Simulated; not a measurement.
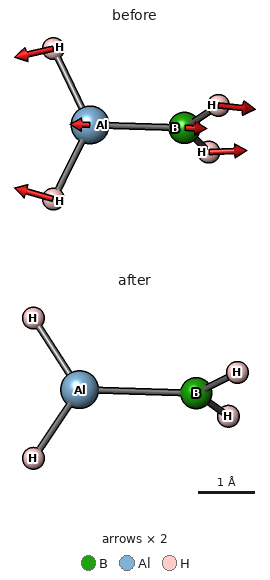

The structure of AlBH4 before (top) and after (bottom) a relaxation, at one scale. The red arrows give the displacements, 2 times their true length.

A ball-and-stick model, seen at a tilt.

These are results of RKS PBE-D4/def2-SVP, not measurements.

The input:
```yaml
crystal:
  periodic: [false, false, false]
  atoms:
    - {symbol: B, position_ang: [-0.029876, -0.901086, 0.033317]}
    - {symbol: Al, position_ang: [0.026766, 0.809846, -0.030095]}
    - {symbol: H, position_ang: [-1.059898, -1.409686, -0.346985]}
    - {symbol: H, position_ang: [0.965351, -1.446929, 0.452884]}
    - {symbol: H, position_ang: [0.590990, 1.405296, -1.424995]}
    - {symbol: H, position_ang: [-0.493333, 1.542558, 1.315874]}
basis:
  gaussian: {orbitals: def2-SVP}
hamiltonian: {xc: pbe, dispersion: d4}
relax: {f_tol: 0.03, max_steps: 250}
```

Launched with:
```bash
dft run in.yaml --threads 2 --pin off --events-out ev --progress --plain --max-ram 4352MiB
```

Summarise the run.

Answer. The energy falls by 1.661 eV in 4 accepted moves (5 points after the start). The largest force component goes from 8.6 to 0.011 eV/Å. The line search rejected the trial step at point 3 of the run, counted from 0. The largest moves after the best rigid fit, 0.38 Å, are those of H5 and H6. Largest moves by element: H 0.38 Å, B 0.21 Å, Al 0.19 Å. Near-neighbour distances that change, for instance: B1–Al2 1.713 → 2.116 Å, B1–H3 1.210 → 1.222 Å, Al2–H5 1.618 → 1.610 Å. Bond angles that change, for instance: H3–B1–H4 128.3° → 114.0°, H5–Al2–H6 131.5° → 117.4°, Al2–B1–H3 115.9° → 123.0°. Cost: 6.5 s on 2 threads of Intel Xeon Platinum 8259CL @ 2.50GHz, on a shared host.
